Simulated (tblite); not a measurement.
# C8H16P: the cost of one run

Programs: tblite 0.8.0 and PySCF 2.14.0, with density-fitted response routines of our own. Each step states its level of theory. These are calculated values for one molecule in the gas phase, unless marked as measured. Atoms are numbered from 0 throughout.

## Step 1: The starting structure

25 atoms, charge 1, multiplicity 1; geometry from: force field or distance geometry start.

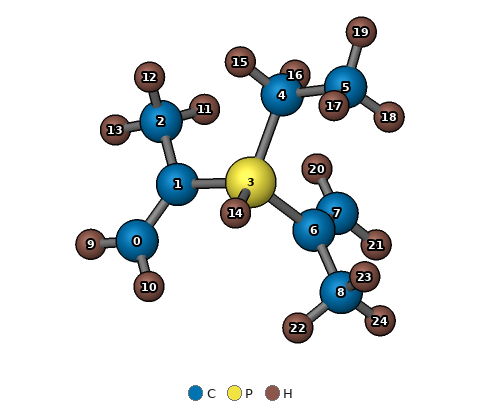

The starting geometry (carbon blue, phosphorus yellow, hydrogen brown), atoms numbered; sticks join atoms by distance.

## Step 2: Geometry optimisation with GFN2-xTB

Job settings and geometry (Å):

```
{"job": {"kind": "relax", "xc": "GFN2-xTB", "basis": "xTB"}, "charge": 1, "multiplicity": 1}
C     -2.171800     1.404100     1.072400
C     -0.915500     1.372500     0.625100
C     -0.220000     2.602000     0.136600
P     -0.023900    -0.138000     0.653300
C      1.711400     0.205500     0.363200
C      2.577200    -1.037200     0.376300
C     -0.598900    -1.013300    -0.753200
C     -0.496000    -0.554200    -2.003300
C     -1.220000    -2.349100    -0.442300
H     -2.763900     2.323500     1.078400
H     -2.675000     0.507700     1.434300
H      0.118700     2.459000    -0.890500
H      0.622300     2.853300     0.777600
H     -0.894100     3.472000     0.129500
H     -0.288900    -0.855100     1.849700
H      2.061600     0.887900     1.152100
H      1.845400     0.724800    -0.598100
H      2.472600    -1.567700     1.332700
H      2.293900    -1.725900    -0.411600
H      3.640500    -0.771600     0.249800
H     -0.057100     0.410900    -2.219900
H     -0.875400    -1.127100    -2.850900
H     -2.079500    -2.203300     0.231800
H     -0.506000    -3.000300     0.058300
H     -1.568800    -2.856500    -1.342300
```

Started as:

```bash
$ OMP_NUM_THREADS=1 python probes_run.py task.json out
```

One launch serves the whole session: the jobs run in the order shown.

Q: Estimate the wall time and peak memory of this first job on 1 thread of Arm Neoverse V1, shared host.

About 2 s, with a peak of 0.18 GiB.
